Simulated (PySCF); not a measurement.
**Run report: C$_{2}$H$_{8}$GeOS, geometry relaxation**

The run: geometry relaxation of C$_{2}$H$_{8}$GeOS, SMILES C[O][GeH2][S]C. Method and program: PBE0-D3(BJ)/def2-SVP geometry optimisation, gas phase (PySCF 2.14.0).

It belongs to a series of runs on one base structure; here: H on Ge replaced by OCH3.

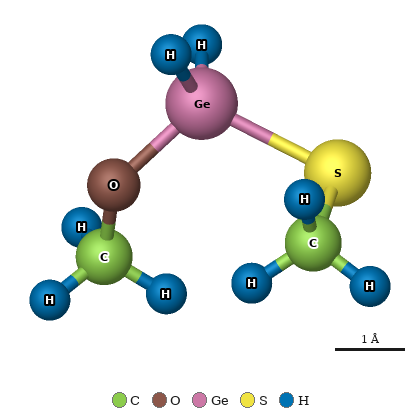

Fig. 1: The structure as given in the input (ball-and-stick view, seen at a tilt). Sticks mark near contacts. Bond lengths as drawn: C–H 1.06 to 1.12 Å, C–O 1.41 Å, C–S 1.82 Å, Ge–H 1.49 to 1.53 Å, Ge–O 1.76 Å and Ge–S 2.25 Å.

### Input file
```
{"job": {"xc": "PBE0", "basis": "def2-SVP", "d3": "d3bj", "grid": 1, "shake": 0.01, "kind": "geom"}, "charge": 0, "multiplicity": 1}
C     -1.980940    -0.539150     0.054220
O     -1.187260     0.553580     0.463040
Ge    -0.002600     1.400660    -0.521250
S      1.570240    -0.032680    -1.245420
C      2.025420    -0.760120     0.355060
H     -2.775660    -0.169650    -0.648570
H     -2.471660    -0.917960     0.943770
H     -1.405100    -1.299940    -0.437120
H      0.490630     2.357390     0.572190
H     -0.621530     2.082260    -1.696170
H      2.525830    -0.004420     0.972740
H      1.158750    -1.128510     0.894540
H      2.679700    -1.558350     0.132520
```

The first line tells a small driver script what to run in PySCF; the rest is the geometry in Å.

Run on 1 CPU thread, shared host.

Launch command:
```bash
OMP_NUM_THREADS=1 python <driver script> task.json out
```

### Log
```
step   0  E = -2630.38942415  max force = 0.038908
step   1  E = -2630.39523836  max force = 0.006926
step   2  E = -2630.39561941  max force = 0.001053
step   3  E = -2630.39566200  max force = 0.000498
step   4  E = -2630.39567776  max force = 0.000562
step   5  E = -2630.39568255  max force = 0.000311
optimisation converged
```

### Trajectory as extended XYZ (Å, eV, eV/Å), 6 frames, from step=0 to step=5
```
13
Properties=species:S:1:pos:R:3:forces:R:3 step=0 energy=-71576.54200
C    -1.9809   -0.5392    0.0542   -0.5733   2.0007  -0.3285
O    -1.1873    0.5536    0.4630   -0.3856  -0.6445   0.3146
Ge   -0.0026    1.4007   -0.5212    0.8109  -0.3375   0.6448
S     1.5702   -0.0327   -1.2454   -0.5325   0.3291  -0.0911
C     2.0254   -0.7601    0.3551   -0.6774   1.4672   0.1784
H    -2.7757   -0.1696   -0.6486    0.2865  -0.4395   0.2561
H    -2.4717   -0.9180    0.9438   -0.2381  -0.4309   0.3626
H    -1.4051   -1.2999   -0.4371    0.5343  -0.8749  -0.4313
H     0.4906    2.3574    0.5722    0.2533   0.1039  -0.1473
H    -0.6215    2.0823   -1.6962   -0.3065   0.3143  -0.7945
H     2.5258   -0.0044    0.9727    0.1684  -0.0774   0.0903
H     1.1587   -1.1285    0.8945   -0.3955  -0.2019   0.1599
H     2.6797   -1.5583    0.1325    1.0554  -1.2088  -0.2140
13
Properties=species:S:1:pos:R:3:forces:R:3 step=1 energy=-71576.70022
C    -1.9485   -0.4870    0.0313   -0.0068  -0.2661   0.0056
O    -1.2089    0.5666    0.5739    0.3561   0.3375  -0.2140
Ge   -0.0024    1.4156   -0.4527   -0.2596   0.0129   0.0548
S     1.4065   -0.0989   -1.2305    0.0308   0.0069  -0.0234
C     1.9648   -0.7692    0.3683    0.1180  -0.2421  -0.0696
H    -2.7033   -0.1431   -0.6996   -0.0327   0.0276  -0.0400
H    -2.4829   -0.9816    0.8597   -0.0082  -0.0488  -0.0789
H    -1.3113   -1.2460   -0.4772   -0.1075   0.1620   0.1150
H     0.6732    2.4085    0.5112   -0.0755  -0.0862  -0.0297
H    -0.6578    2.0880   -1.6899    0.0524  -0.1138   0.1864
H     2.5398   -0.0271    0.9352    0.0521   0.0595   0.0398
H     1.1148   -1.1171    0.9714    0.0099   0.0001  -0.0090
H     2.6216   -1.6269    0.1383   -0.1290   0.1505   0.0631
13
Properties=species:S:1:pos:R:3:forces:R:3 step=2 energy=-71576.71058
C    -1.9786   -0.4763    0.0228   -0.0234  -0.0449  -0.0476
O    -1.2171    0.5658    0.5675    0.0541   0.0366  -0.0448
Ge   -0.0091    1.3978   -0.4500   -0.0536  -0.0424   0.0454
S     1.4176   -0.1097   -1.2218    0.0034   0.0163   0.0076
C     2.0048   -0.7669    0.3742    0.0329  -0.0110  -0.0041
H    -2.7279   -0.1128   -0.7072    0.0032   0.0089   0.0092
H    -2.5223   -0.9798    0.8383    0.0133   0.0160   0.0004
H    -1.3527   -1.2317   -0.4913   -0.0110   0.0189   0.0219
H     0.6480    2.3875    0.5185    0.0090   0.0025   0.0229
H    -0.6675    2.0580   -1.6758   -0.0025  -0.0218  -0.0101
H     2.5858   -0.0156    0.9277   -0.0015   0.0003  -0.0039
H     1.1658   -1.1147    0.9920   -0.0022   0.0037   0.0015
H     2.6589   -1.6199    0.1447   -0.0217   0.0168   0.0016
13
Properties=species:S:1:pos:R:3:forces:R:3 step=3 energy=-71576.71174
C    -2.0003   -0.4740    0.0117   -0.0255   0.0127  -0.0082
O    -1.2253    0.5554    0.5632    0.0002  -0.0193   0.0019
Ge   -0.0120    1.3840   -0.4437    0.0070   0.0016   0.0168
S     1.4247   -0.1143   -1.2145   -0.0040   0.0125   0.0050
C     2.0300   -0.7594    0.3795    0.0032   0.0236   0.0056
H    -2.7472   -0.0947   -0.7126    0.0063   0.0005   0.0046
H    -2.5468   -0.9752    0.8262   -0.0016   0.0004   0.0023
H    -1.3847   -1.2324   -0.5071    0.0122  -0.0097  -0.0045
H     0.6393    2.3726    0.5313    0.0035  -0.0034   0.0060
H    -0.6672    2.0388   -1.6726   -0.0035  -0.0008  -0.0256
H     2.6159   -0.0029    0.9210   -0.0024  -0.0045  -0.0041
H     1.1980   -1.1037    1.0085   -0.0010   0.0013   0.0024
H     2.6813   -1.6125    0.1485    0.0056  -0.0149  -0.0021
13
Properties=species:S:1:pos:R:3:forces:R:3 step=4 energy=-71576.71217
C    -2.0198   -0.4743    0.0007   -0.0007   0.0288   0.0027
O    -1.2341    0.5430    0.5604   -0.0144  -0.0289   0.0195
Ge   -0.0151    1.3726   -0.4371    0.0097   0.0139  -0.0116
S     1.4301   -0.1172   -1.2066   -0.0017   0.0021   0.0036
C     2.0521   -0.7501    0.3858   -0.0063   0.0176   0.0033
H    -2.7623   -0.0803   -0.7197    0.0012  -0.0045  -0.0039
H    -2.5713   -0.9758    0.8115   -0.0023  -0.0021   0.0007
H    -1.4111   -1.2346   -0.5232    0.0077  -0.0135  -0.0086
H     0.6314    2.3589    0.5436   -0.0024  -0.0015   0.0015
H    -0.6648    2.0245   -1.6717    0.0020   0.0024  -0.0070
H     2.6448    0.0100    0.9143    0.0010  -0.0018  -0.0010
H     1.2267   -1.0884    1.0268   -0.0006  -0.0001   0.0010
H     2.6992   -1.6064    0.1546    0.0069  -0.0125  -0.0002
13
Properties=species:S:1:pos:R:3:forces:R:3 step=5 energy=-71576.71230
C    -2.0273   -0.4765   -0.0072    0.0068   0.0141   0.0048
O    -1.2389    0.5350    0.5590   -0.0081  -0.0160   0.0131
Ge   -0.0176    1.3680   -0.4333    0.0040   0.0092  -0.0141
S     1.4324   -0.1174   -1.2011    0.0018  -0.0011   0.0017
C     2.0617   -0.7437    0.3909   -0.0045   0.0044   0.0014
H    -2.7661   -0.0766   -0.7281    0.0004  -0.0032  -0.0057
H    -2.5830   -0.9787    0.8003   -0.0032  -0.0032  -0.0026
H    -1.4201   -1.2377   -0.5323    0.0017  -0.0050  -0.0040
H     0.6246    2.3529    0.5514   -0.0035   0.0007   0.0000
H    -0.6634    2.0191   -1.6709    0.0017   0.0025   0.0030
H     2.6599    0.0173    0.9117    0.0016  -0.0002   0.0006
H     1.2389   -1.0761    1.0384   -0.0002   0.0005   0.0004
H     2.7046   -1.6038    0.1608    0.0014  -0.0026   0.0015
```

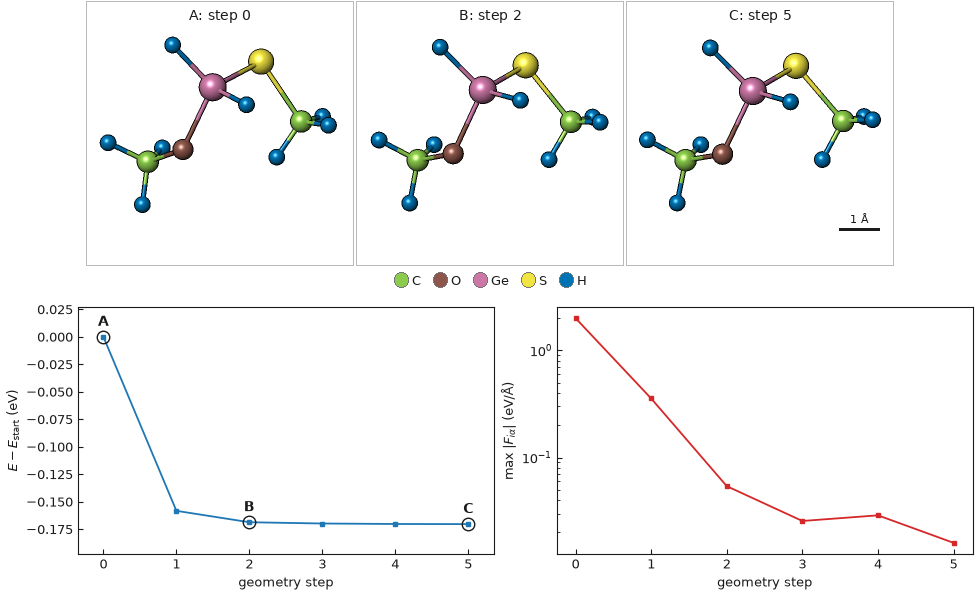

Fig. 2: Frames of the relaxation (ball-and-stick view, seen at a tilt) above the curves, on which the letters mark them (steps are counted from 0).

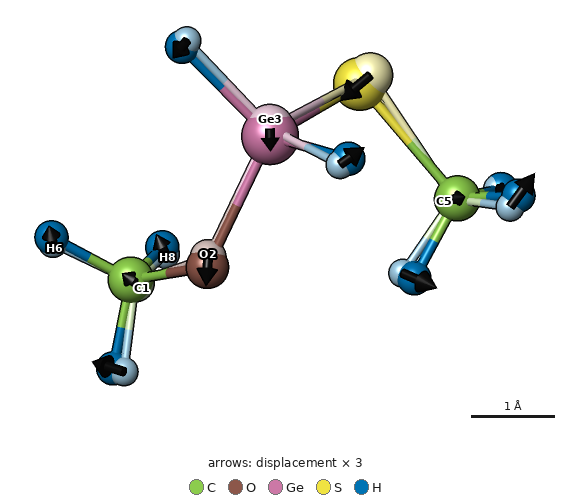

Fig. 3: Start (faint) and end (solid) with the displacements as black arrows, magnified 3 times (ball-and-stick view, seen at a tilt). The two geometries are laid on each other by the best rigid fit. After 5 geometry steps the energy has fallen by 0.170 eV. The largest force component goes from 2 to 0.016 eV/Å. The largest move after the best rigid fit is that of H12, 0.18 Å. By element the largest moves are H 0.18 Å, S 0.17 Å, O 0.12 Å, Ge 0.09 Å, C 0.08 Å. Among the contacts that change: Ge3–H10 1.493 → 1.540 Å, C5–H13 1.056 → 1.098 Å, Ge3–S4 2.248 → 2.213 Å, C1–H8 1.073 → 1.106 Å. Among the angles that change: O2–Ge3–H9 96.8° → 103.3°, C1–O2–Ge3 126.2° → 119.9°, H7–C1–H8 111.8° → 108.1°. (Atoms are counted from 1 in the order of the input.)

### Results in brief

- outcome: converged
- total energy: −2630.395683 hartree
- dipole moment: 0.47 D
- point group: C1
- wall time: 47 s
- peak memory: 0.56 GiB

Hardware: one thread of Arm Neoverse V1. The machine was shared with other jobs.
